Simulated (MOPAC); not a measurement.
## Run report: CH3FZn, geometry relaxation

CH3FZn, computed with PM7, closed shell, dispersion built in (MOPAC 23.2.5).

The geometry comes from this level: GFN2-xTB.

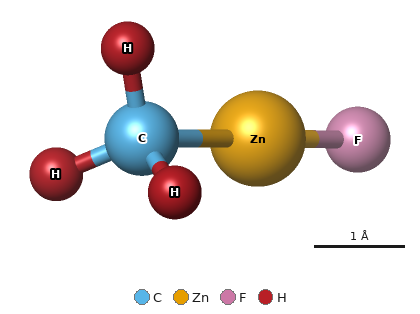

Fig. 1: The starting structure (ball-and-stick view, seen at a tilt). Sticks mark near contacts. Bond lengths as drawn: C–H 1.08 Å, C–Zn 1.99 Å and F–Zn 1.72 Å.

## Input (mopac_ase.py)
```python
from ase.calculators.mopac import MOPAC
from ase.optimize import BFGS
from ase import Atoms

mol = Atoms(
    ['C', 'Zn', 'F', 'H', 'H', 'H'],
    positions=[
        [0.463790, -0.424080, 0.424340],
        [-0.753270, 0.690760, -0.685950],
        [-1.805740, 1.647140, -1.651370],
        [0.036390, -1.401890, 0.598880],
        [1.417250, -0.555310, -0.069440],
        [0.641590, 0.043370, 1.383540],
    ],
)
calc = MOPAC(label="job", method="PM7", task="1SCF GRADIENTS AUX(PRECISION=6) THREADS=1", charge=0)
mol.calc = calc
opt = BFGS(mol, trajectory="opt.traj")
done = opt.run(fmax=0.05, steps=80)
print("converged:", done)
epot = mol.get_potential_energy()
print(f"heat of formation: {epot:.6f} eV")
print("forces (eV/A):")
for sym, f in zip(mol.get_chemical_symbols(), mol.get_forces()):
    print(f"{sym:2s} {f[0]:10.5f} {f[1]:10.5f} {f[2]:10.5f}")
print("dipole (e A):", mol.get_dipole_moment().round(4))
print("heat of formation (kcal/mol): %.4f" % (calc.get_final_heat_of_formation() / 0.0433641153))
print("final positions (A):")
for atom in mol:
    print(f"{atom.symbol:2s} {atom.x:11.6f} {atom.y:11.6f} {atom.z:11.6f}")
```

Machine: 1 thread of Intel Xeon (Granite Rapids), 192 GiB of memory available, shared host.

Run as:
```bash
export ASE_MOPAC_COMMAND="mopac PREFIX.mop > /dev/null 2>&1"
python mopac_ase.py
```

## Log
```
Step          Energy          fmax
BFGS:    0        -2.142519        1.557026
BFGS:    1        -2.184922        1.064365
BFGS:    2        -2.214907        0.714561
BFGS:    3        -2.223957        0.617606
BFGS:    4        -2.242589        0.377892
BFGS:    5        -2.244623        0.241516
BFGS:    6        -2.246625        0.078019
BFGS:    7        -2.246890        0.049620
converged: True
heat of formation: -2.246890 eV
forces (eV/A):
C    -0.01883    0.01674   -0.01744
Zn    0.00559   -0.00681    0.00418
F    -0.00588    0.00568   -0.00403
H    -0.02572   -0.04199    0.00400
H     0.04140   -0.00160   -0.02731
H     0.00344    0.02798    0.04059
dipole (e A): [ 0.385  -0.3502  0.3533]
heat of formation (kcal/mol): -51.8145
final positions (A):
C     0.459503   -0.419371    0.420088
Zn   -0.745325    0.681562   -0.679370
F    -1.732716    1.581157   -1.583945
H     0.001300   -1.388739    0.574895
H     1.401961   -0.530897   -0.102347
H     0.615286    0.076278    1.370680
```

## Trajectory as extended XYZ (Å, eV, eV/Å), 8 frames, from step=0 to step=7
```
6
Properties=species:S:1:pos:R:3:forces:R:3 step=0 energy=-2.14252
C     0.4638   -0.4241    0.4243   -0.0152   0.0337  -0.0202
Zn   -0.7533    0.6908   -0.6859   -0.6679   0.5964  -0.6153
F    -1.8057    1.6471   -1.6514    0.9536  -0.8642   0.8764
H     0.0364   -1.4019    0.5989   -0.2106  -0.0598  -0.0873
H     1.4172   -0.5553   -0.0694    0.0389   0.0940  -0.2051
H     0.6416    0.0434    1.3835   -0.0989   0.1999   0.0514
6
Properties=species:S:1:pos:R:3:forces:R:3 step=1 energy=-2.18492
C     0.4636   -0.4236    0.4241   -0.1433   0.1375  -0.1331
Zn   -0.7628    0.6993   -0.6947   -0.1929   0.1648  -0.1804
F    -1.7921    1.6348   -1.6388    0.6518  -0.5904   0.5996
H     0.0334   -1.4027    0.5976   -0.1798   0.0132  -0.1008
H     1.4178   -0.5540   -0.0724   -0.0247   0.1041  -0.1730
H     0.6402    0.0462    1.3843   -0.1110   0.1707  -0.0122
6
Properties=species:S:1:pos:R:3:forces:R:3 step=2 energy=-2.21491
C     0.4588   -0.4189    0.4196   -0.1390   0.1227  -0.1258
Zn   -0.7719    0.7071   -0.7032    0.4357  -0.4051   0.3958
F    -1.7667    1.6118   -1.6155    0.1127  -0.1010   0.1051
H     0.0266   -1.4025    0.5939   -0.1236   0.1470  -0.1259
H     1.4171   -0.5501   -0.0789   -0.1501   0.1236  -0.1104
H     0.6361    0.0527    1.3841   -0.1357   0.1127  -0.1388
6
Properties=species:S:1:pos:R:3:forces:R:3 step=3 energy=-2.22396
C     0.4563   -0.4166    0.4173   -0.0460   0.0390  -0.0414
Zn   -0.7682    0.7036   -0.6999    0.3766  -0.3501   0.3421
F    -1.7601    1.6058   -1.6094    0.0628  -0.0557   0.0592
H     0.0235   -1.4005    0.5915   -0.1135   0.1463  -0.1202
H     1.4150   -0.5477   -0.0817   -0.1500   0.1181  -0.1000
H     0.6334    0.0555    1.3821   -0.1298   0.1025  -0.1399
6
Properties=species:S:1:pos:R:3:forces:R:3 step=4 energy=-2.24259
C     0.4507   -0.4115    0.4122    0.2326  -0.2102   0.2110
Zn   -0.7499    0.6861   -0.6834   -0.0221   0.0173  -0.0211
F    -1.7370    1.5850   -1.5881   -0.0137   0.0132  -0.0110
H     0.0107   -1.3902    0.5805   -0.0902   0.0321  -0.0608
H     1.4040   -0.5367   -0.0934   -0.0392   0.0630  -0.0836
H     0.6215    0.0673    1.3722   -0.0674   0.0847  -0.0344
6
Properties=species:S:1:pos:R:3:forces:R:3 step=5 energy=-2.24462
C     0.4532   -0.4137    0.4144    0.1488  -0.1344   0.1347
Zn   -0.7484    0.6847   -0.6821   -0.0091   0.0058  -0.0092
F    -1.7351    1.5833   -1.5863   -0.0215   0.0202  -0.0183
H     0.0083   -1.3889    0.5787   -0.0829  -0.0136  -0.0381
H     1.4026   -0.5349   -0.0957    0.0076   0.0415  -0.0801
H     0.6195    0.0695    1.3709   -0.0429   0.0805   0.0110
6
Properties=species:S:1:pos:R:3:forces:R:3 step=6 energy=-2.24662
C     0.4586   -0.4186    0.4193   -0.0070   0.0060  -0.0068
Zn   -0.7459    0.6821   -0.6798    0.0055  -0.0069   0.0041
F    -1.7331    1.5815   -1.5843   -0.0096   0.0091  -0.0074
H     0.0030   -1.3880    0.5755   -0.0477  -0.0617   0.0004
H     1.4013   -0.5316   -0.1007    0.0596   0.0033  -0.0501
H     0.6160    0.0746    1.3700   -0.0008   0.0502   0.0598
6
Properties=species:S:1:pos:R:3:forces:R:3 step=7 energy=-2.24689
C     0.4595   -0.4194    0.4201   -0.0188   0.0167  -0.0174
Zn   -0.7453    0.6816   -0.6794    0.0056  -0.0068   0.0042
F    -1.7327    1.5812   -1.5839   -0.0059   0.0057  -0.0040
H     0.0013   -1.3887    0.5749   -0.0257  -0.0420   0.0040
H     1.4020   -0.5309   -0.1023    0.0414  -0.0016  -0.0273
H     0.6153    0.0763    1.3707    0.0034   0.0280   0.0406
```

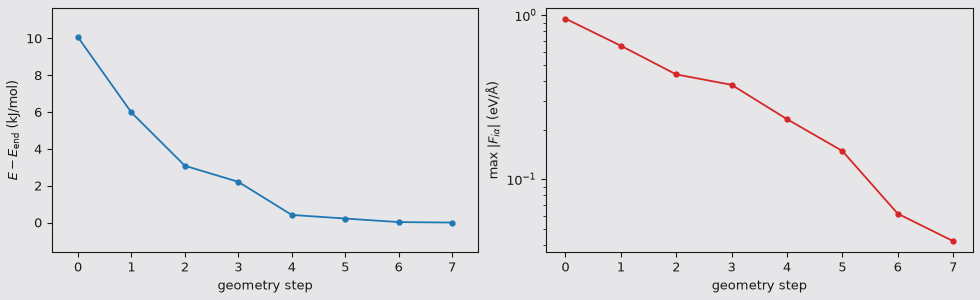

Fig. 2: Progress of the relaxation, step by step (steps are counted from 0).

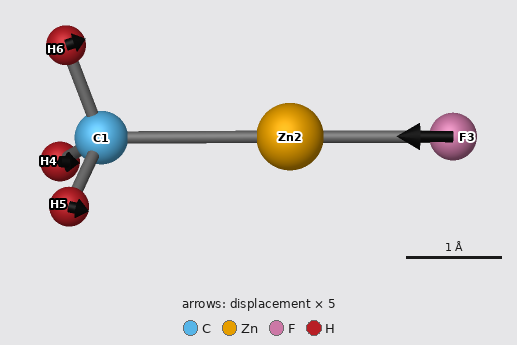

Fig. 3: The starting structure with the displacements as black arrows, magnified 5 times (ball-and-stick view, seen on its broad side). The two geometries are laid on each other by the best rigid fit. After 7 geometry steps the energy has fallen by 10.1 kJ/mol. Largest force component: 0.95 eV/Å at the start, 0.042 eV/Å at the end. F3 moves most after the best rigid fit: 0.12 Å. Largest moves by element: F 0.12 Å, H 0.04 Å, Zn 0.01 Å, C 0.01 Å. Distances before and after: Zn2–F3 1.719 → 1.613 Å, C1–Zn2 1.989 → 1.968 Å. Among the angles that change: Zn2–C1–H4 110.8° → 108.8°. (Atoms are counted from 1 in the order of the input.)

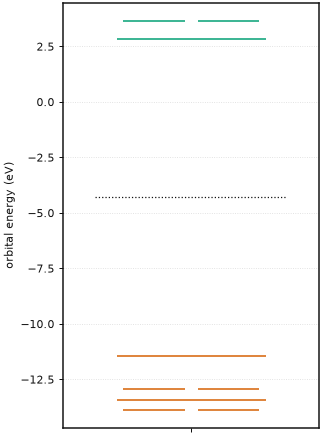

Fig. 4: Orbital energies near the frontier; the dotted line parts filled from empty levels, and levels within 0.02 eV of each other stand side by side. Highest filled −11.43 eV, lowest empty 2.85 eV, 14.28 eV apart.

## Results in brief

- outcome: converged
- total energy: −24.150784 hartree
- dispersion energy: −0.000208 hartree
- heat of formation: −51.81 kcal/mol
- basis functions: 15
- largest force: 0.050 eV/Å
- HOMO: −11.44 eV
- LUMO: 2.85 eV
- dipole moment: 3.02 D
- wall time: 0.6 s
- peak memory: 0.11 GiB

MOPAC's energies along a path are heats of formation.
